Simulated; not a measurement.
## Band-structure calculation of BBr₃

- system: BBr₃ (4 atoms in the cell)
- method: DFT PBE, scalar-relativistic, plane waves, PAW, no spin polarisation

The structure was made by a generator, so it may or may not be a known phase. Figures and captions count atoms from 1; the log counts them from 0 in places.

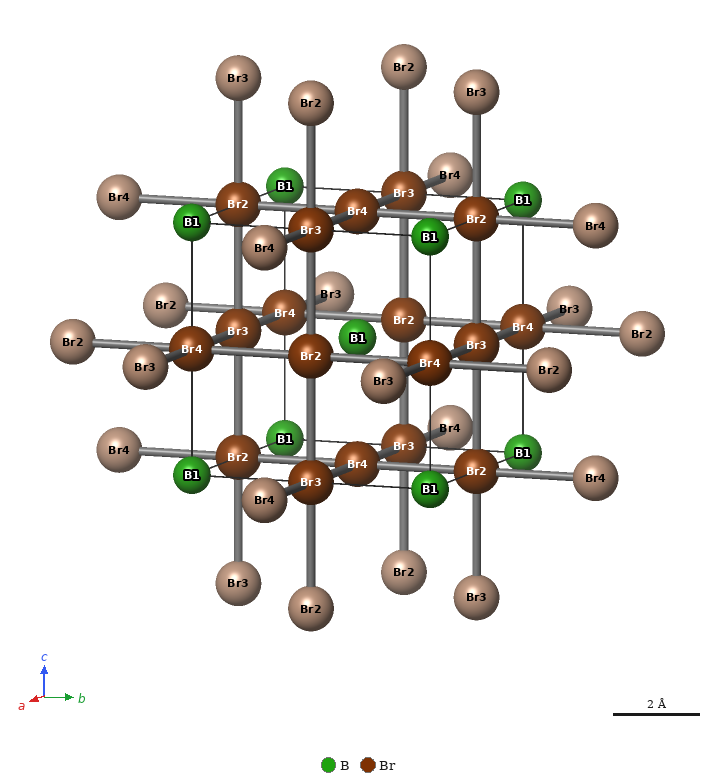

**Figure 1.** The structure as given in the input (ball-and-stick view of the cell 2 times as large as that of the calculation, set on its symmetry axes, seen slightly off an axis; neighbours outside the cell are drawn fainter; atoms are numbered from 1 in the order of the input).

Input:
```yaml
crystal:
  lattice:
    - [-2.974649466, 2.974649466, 2.974649466]
    - [2.974649466, -2.974649466, 2.974649466]
    - [2.974649466, 2.974649466, -2.974649466]
  atoms:
    - { symbol: B, position: [0.0, 0.0, 0.0] }
    - { symbol: Br, position: [0.0, 0.5, 0.5] }
    - { symbol: Br, position: [0.5, 0.0, 0.5] }
    - { symbol: Br, position: [0.5, 0.5, 0.0] }
basis:
  ecutwfc: 420
kpoints:
  mp_grid: { grid: [12, 12, 12] }
  band_path:
    path:
      - [[0.0, 0.0, 0.0], [0.5, -0.5, 0.5], [0.0, 0.0, 0.5], [0.0, 0.0, 0.0], [0.25, 0.25, 0.25], [0.5, -0.5, 0.5]]
      - [[0.25, 0.25, 0.25], [0.0, 0.0, 0.5]]
    npoints: 14
hamiltonian:
  xc: pbe
scf:
  occupations: { method: gaussian, width: 0.1 }
  n_extra_bands: 10
output:
  forces: true
  stress: true
  eigenvalues: true
  populations: true
  dos: { projected: true, de: 0.02, nscf_kmesh: { grid: [15, 15, 15] } }
  bader: true
  write_density: true
  write_potential: true
  elf: true
  volumetric_format: npy
```

Launched with:
```bash
dft run input.yaml --threads 1 --pin off --max-ram 2560MiB --backend cpu --events-out ev --progress --plain --runs-dir out
```

The program's output:
```
scf.n_extra_bands = 10 over 12 filled bands (N_el = 24.0): the run solves 22 bands
Engine: dft, x86_64-unknown-linux-gnu
Pseudopotentials: kind: paw
Pseudopotential: B, paw, valence charge 3, recommended cutoff 420 eV (normal), B.paw
Pseudopotential: Br, paw, valence charge 7, recommended cutoff 420 eV (normal), Br.paw
Functional definition: PBE
  parameter kappa = 0.804
  parameter beta = 0.06672455060314922
  exchange = pbe_x(kappa = kappa, mu = beta*pi^2/3)
  correlation = pbe_c(beta = beta)
Crystal: 4 atoms, lattice volume = 105.285 Å³
Basis set: ecut = 420 eV, 2093 PW (Γ), exchange–correlation on 72×72×72 points (8 copies of the dense FFT grid, shifted against one another)
Bands: 22, of which v1, the nominal top of the filled ones, is band 12 counted from 1 (11 counted from 0)
Symmetry: 48 space group operations
Space group: Im-3m (ITA 229), of the structure as read, at distance tolerance 4.7e-5 Å
k-points: 72 of 1728
Non-local potential: B, projectors of the file, l = 0: 2, l = 1: 2, l = 2: 1
Non-local potential: Br, projectors of the file, l = 0: 2, l = 1: 2, l = 2: 2
PAW form: soft (Blöchl's): semilocal exchange-correlation on the pseudo side does not see the compensation charge
PAW one-centre angular grid: B, 110 points (default); XC on 64 Gauss nodes
PAW one-centre angular grid: Br, 110 points (default); XC on 64 Gauss nodes
Initial density: superposition of atomic densities (neutral atoms: chi_scale 0, normalization atom), corrected by the library's trained network
Initial wavefunctions: pseudopotential atomic-orbital guess
Functional: x = pbe(κ = 0.804, μ = 0.2195149727645171), c = pbe(β = 0.06672455060314922)
SCF iter   1: F=—  HF=-8500.967312 eV  |F-HF|=—  |Δ(HF+E_count)|=         —  Δρ=1.14e-3  dr2=3.73e-3  ethr=1.77e-3  ⟨swp⟩=7.4  Hψ=9129  notcnv=0  defer=30
preconditioner: auto → Kerker (q_TF=auto, 2.132 Å⁻¹)  [metal: Δε(μ)=0.013 eV  Ē_g=11.965 eV  σ=0.100 eV  W_gap=0.08  n_scr=18 (ndim 8)  ℏωp=17.7 eV  f_vac=0.000  D(μ)=4.12/eV (n_scr^D=42)]
SCF iter   2: F=—  HF=-8500.967425 eV  |F-HF|=—  |Δ(HF+E_count)|=   1.13e-4  Δρ=7.40e-4  dr2=1.66e-3  ethr=1.56e-5  ⟨swp⟩=2.3  Hψ=2922  notcnv=0  defer=47
SCF iter   3: F=—  HF=-8500.967200 eV  |F-HF|=—  |Δ(HF+E_count)|=   2.25e-4  Δρ=1.17e-4  dr2=2.81e-5  ethr=6.90e-6  ⟨swp⟩=2.5  Hψ=2073  notcnv=0  defer=47
SCF iter   4: F=—  HF=-8500.967207 eV  |F-HF|=—  |Δ(HF+E_count)|=   7.14e-6  Δρ=3.54e-5  dr2=1.71e-6  ethr=1.17e-7  ⟨swp⟩=2.3  Hψ=1975  notcnv=0  defer=47
iter 5 did not close the SCF: its close was put off for the readings that it lacked (scf_convergence_deferred on its scf_iter line)
SCF iter   5: F=-8500.967210 eV  HF=-8500.967210 eV  |F-HF|=1.32e-7  |Δ(HF+E_count)|=   2.77e-6  Δρ=7.69e-6  dr2=5.88e-8  ethr=7.12e-9  ⟨swp⟩=2.1  Hψ=2051  notcnv=0  defer=47
SCF iter   6: F=-8500.967210 eV  HF=-8500.967210 eV  |F-HF|=3.33e-10  |Δ(HF+E_count)|=   1.52e-7  Δρ=8.81e-7  dr2=9.79e-10  ethr=2.45e-10  ⟨swp⟩=12.8  Hψ=12306  notcnv=0
SCF 1 converged in 6 iterations: F = -8500.967210 eV  dr2 = 9.79e-10
  greatest PAW one-centre occupation: 0.929 electrons in one spin orbital (limit 2), on the Br atom at site 1 (counted from 0), in its partial waves of l = 0
```

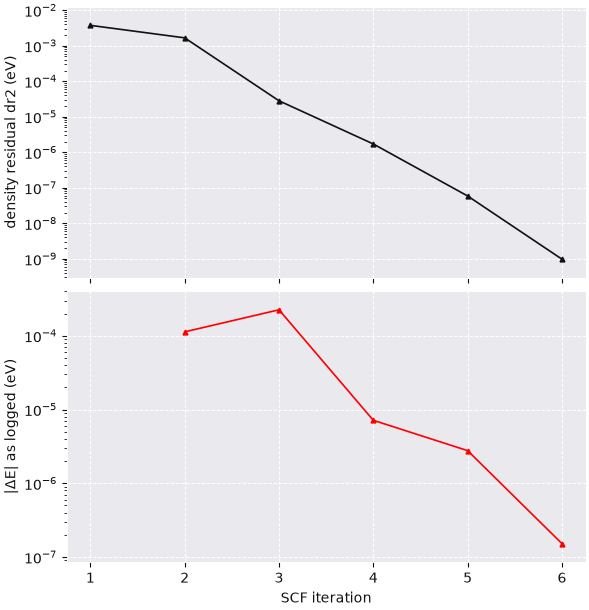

**Figure 2.** Convergence of the self-consistent field: density residual dr2 and size of the energy change against the SCF iteration. The residual falls at every step.

```
NSCF: frozen V_eff on 86 k-points
NSCF: frozen V_eff on 120 k-points
SCF converged after 6 iterations
Free energy (F): -8500.967210 eV
Harris-Foulkes:  -8500.967210 eV  (|F-HF|=3.33e-10)
Internal energy: -8500.946839 eV  (E = F + TS)
E sigma→0 (E₀):  -8500.957024 eV
Entropy (-TS):   -0.020371 eV (-5.093 meV/atom)
Fermi energy:    3.663008 eV
--- Per-component energies (eV) ---
  E_band       = -56.481188
  E_kinetic    = 423.108356
  E_local      = -639.243991  (includes V_loc(G=0)·N_el)
  E_nonlocal   = 229.151200
  E_hartree    = 151.788927
  E_xc         = -814.591835
  E_vxc        = -334.750850  (∫ρ·V_xc dr)
  E_paw        = -6819.259715  (= ΣΔE_a)
  E_vpaw       = -38.323253  (= ΣTr[D̂ρ^β])
  E_aug_tail   = 0.000000  (compensation charges beyond the density's cutoff)
  E_ewald      = -1031.899781
  E_smearing   = -0.020371  (= −TS)
  E_closure    = 0.000000  (closes the sum)
  Σ components = -8500.967210   (vs F -8500.967210, Δ=0.00e0)
--- Forces (eV/Å), atoms counted from 1 ---
  atom   1  B     -0.00000000     0.00000000     0.00000000
  atom   2  Br     0.00000000    -0.00000000     0.00000000
  atom   3  Br     0.00000000     0.00000000    -0.00000000
  atom   4  Br     0.00000000    -0.00000000     0.00000000
  max |Σ_I F_I| component: 1.64e-29 eV/Å
--- Stress (GPa, compression-positive) ---
        0.039265       0.000000      -0.000000
       -0.000000       0.039265       0.000000
        0.000000       0.000000       0.039265
  P = ⅓ Tr σ = 0.0393 GPa (0.393 kbar)
--- Band table (eV; the first three rows and the last of 72) ---
  k-point 0: bands = ["-12.3411", "-10.4891", "-10.4891", "-1.0926", "-0.9726", "-0.9726", "-0.9726", "0.4207", "0.4207", "0.4207", "4.0711", "4.0711", "4.0711", "6.8533", "6.8533", "6.8533", "8.7291", "8.7291", "8.7291", "11.1487", "12.8342", "12.8342"]
  k-point 1: bands = ["-12.3158", "-10.5234", "-10.4964", "-1.2323", "-0.9841", "-0.9105", "-0.9054", "0.4074", "0.4705", "0.5950", "3.9149", "3.9352", "4.0798", "6.7337", "6.7427", "6.8337", "8.8373", "8.8410", "8.8968", "11.3104", "12.9371", "13.0549"]
  k-point 2: bands = ["-12.2413", "-10.6222", "-10.5161", "-1.5260", "-1.0153", "-0.7275", "-0.7091", "0.3714", "0.6152", "0.9971", "3.4984", "3.5668", "4.1048", "6.4029", "6.4369", "6.7813", "9.1571", "9.1642", "9.3808", "11.7010", "13.2662", "13.6713"]
  k-point 71: bands = ["-11.6098", "-11.6098", "-10.1025", "-1.7359", "-1.7359", "-1.7359", "-1.0327", "0.9885", "0.9885", "0.9885", "4.2883", "4.2883", "4.2883", "6.7068", "6.7068", "6.7068", "11.2549", "11.2549", "11.2549", "13.8193", "13.8193", "13.9317"]
--- Löwdin populations: 4 sites ---
  site symbol       q [e]
     0      B      3.0596
     1     Br      6.9559
     2     Br      6.9559
     3     Br      6.9559
  spilling = 0.003025 (of n_electrons = 24.000000)
--- Bader charges: 4 sites ---
  site symbol  charge [e]  shift [e]
     0      B      0.3474     0.0000
     1     Br     -0.1158     0.0000
     2     Br     -0.1158     0.0000
     3     Br     -0.1158     0.0000
  estimated error of the sums over rays = 1.1e-4 e
```

File bader_charges.tsv:
```
# site	symbol	x_ang	y_ang	z_ang	partial_charge_e	electrons	volume_ang3	relative_density_drop	shared_charge_e	partial_wave_shift_e
# quadrature_error_electrons = 1.1e-4
0	B	0.0000	0.0000	0.0000	0.34737	4.65263	18.54	-	0.34737	0.00000
1	Br	2.9746	0.0000	0.0000	-0.11579	35.11579	28.91	-	-0.11579	0.00000
2	Br	0.0000	2.9746	0.0000	-0.11579	35.11579	28.91	-	-0.11579	0.00000
3	Br	0.0000	0.0000	2.9746	-0.11579	35.11579	28.91	-	-0.11579	0.00000
```

File populations.tsv:
```
# site	symbol	l	j	q
# orbitals = lowdin
# n_electrons = 24.000000
# spilling = 0.003025
0	B	0_2S	-	1.956279
0	B	1_2P	-	1.103335
1	Br	0_4S	-	1.967922
1	Br	1_4P	-	4.988005
2	Br	0_4S	-	1.967922
2	Br	1_4P	-	4.988005
3	Br	0_4S	-	1.967922
3	Br	1_4P	-	4.988005
```

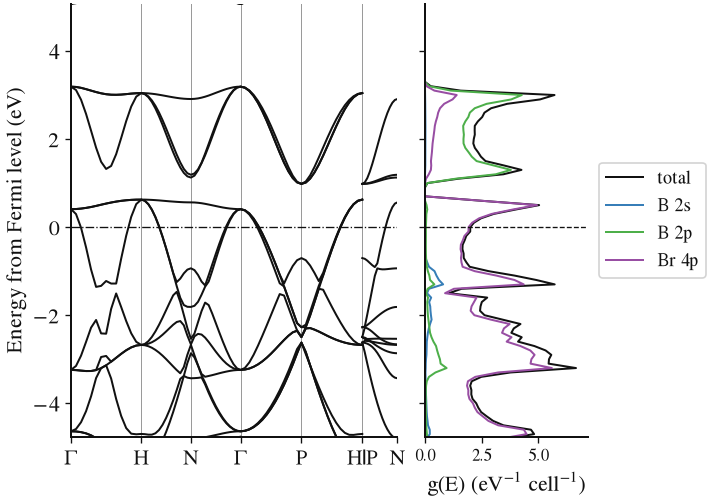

**Figure 3.** Band structure along Γ–H–N–Γ–P–H|P–N and density of states (projected on Löwdin-orthogonalised atomic shells), with energies from the Fermi level. Bands cross the Fermi level: a metal at this level of theory.

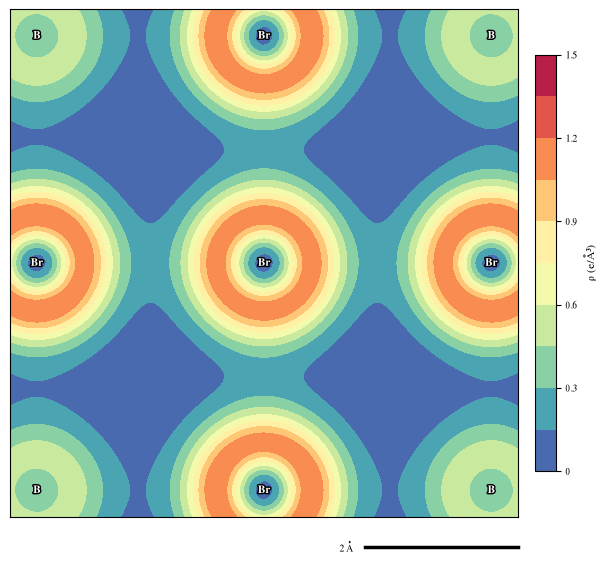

**Figure 4.** Valence charge density (pseudo) on the (010) plane of the conventional cell. Br–Br (2.97 Å): ρ at the midpoint is about 0.21 e/Å³. B–Br (2.97 Å): ρ is about 0.16 e/Å³ halfway, with its minimum of 0.14 e/Å³ about 1.3 Å from B. Away from the nuclei the density in this plane falls to 0.03 e/Å³ at its lowest. The fields are those of the smooth PAW valence density.

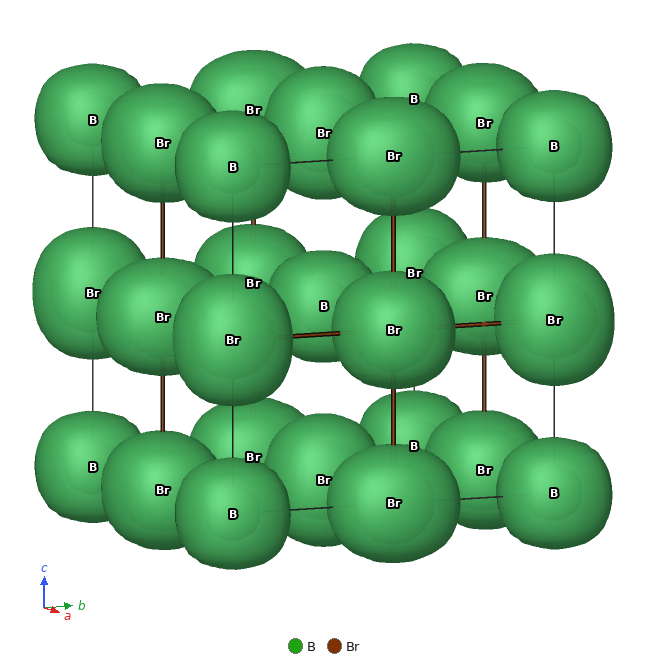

**Figure 5.** Isosurface of the electron localisation function at 0.8 (green), seen slightly off an axis. Core shells and regions of very low density are left out. Sticks mark near contacts. The outline is the cell set on symmetry axes. Values along the shortest contacts: Br–Br (2.97 Å): the ELF peaks at about 0.85 between the atoms.

Key numbers:

| quantity | value |
| --- | --- |
| outcome | converged |
| space group (tolerance 0.01 Å) | Im-3m (229) |
| electrons treated | 24 |
| free energy | −8500.9672 eV |
| Fermi energy | 3.663 eV |
| gap on the k-point mesh | none (metallic) |
| pressure | 0.04 GPa |
| largest force (length of the vector) | under 0.001 eV/Å |
| hardware | 1 thread of AMD EPYC (Zen 5), 16 GiB of memory available, shared host |
| wall time | 17 s |
| peak memory | 0.5 GiB |
